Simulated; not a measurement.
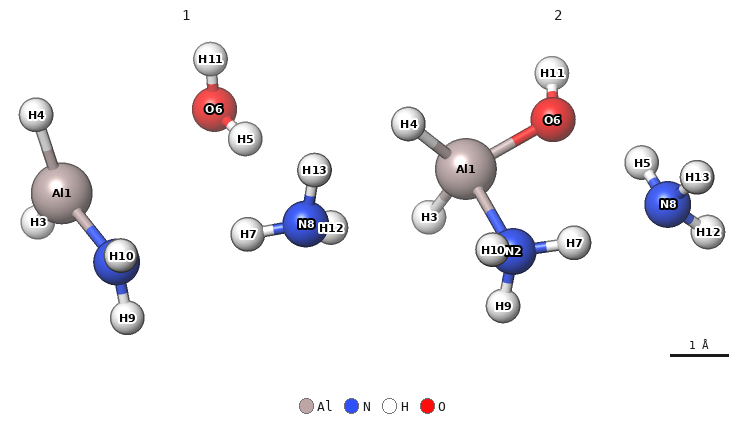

Two geometries of AlN₂H₉O, drawn at one scale. One is the start of a relaxation, the other its converged end. Style: ball-and-stick. Shown at a tilt.

Computed with RKS PBE0-D4/def2-SVP. Set-up: no spin polarisation; force threshold 0.03 eV/Å; at most 50 steps.

> Which one is relaxed?

Structure 2 is the relaxed one. The run was meant to prepare an end point of a later path (reaction) calculation, from a guessed geometry; whether the relaxed structure still is that end point isn't judged here. Over 20 accepted moves (23 points after the start) the energy falls by 196.2 kJ/mol. The largest force component goes from 1.5 to 0.018 eV/Å. The line search rejected the trial steps at points 4, 17, 21 of the run, counted from 0. The largest moves after the best rigid fit, 0.80 Å, are those of H5 and H7. By element the largest moves are H 0.80 Å, O 0.74 Å, Al 0.71 Å, N 0.50 Å. Near-neighbour distances that change, for instance: Al1–O6 3.156 → 1.773 Å, H5–N8 2.316 → 1.034 Å, N2–H7 2.317 → 1.062 Å, H5–O6 0.969 → 1.859 Å. New bonds form, among them: Al1–O6 (3.16 → 1.77 Å), H5–N8 (2.32 → 1.03 Å), N2–H7 (2.32 → 1.06 Å). Bonds break, among them: H5–O6 (0.97 → 1.86 Å), H7–N8 (1.02 → 1.77 Å). Bond angles that change, for instance: N2–Al1–H3 117.7° → 103.4°, N2–Al1–H4 115.5° → 103.6°, Al1–N2–H9 123.4° → 112.5°. Cost: 38 s on 2 threads of Intel(R) Xeon(R) 6975P-C (Granite Rapids), with other jobs on the host, peak memory 0.23 GiB.
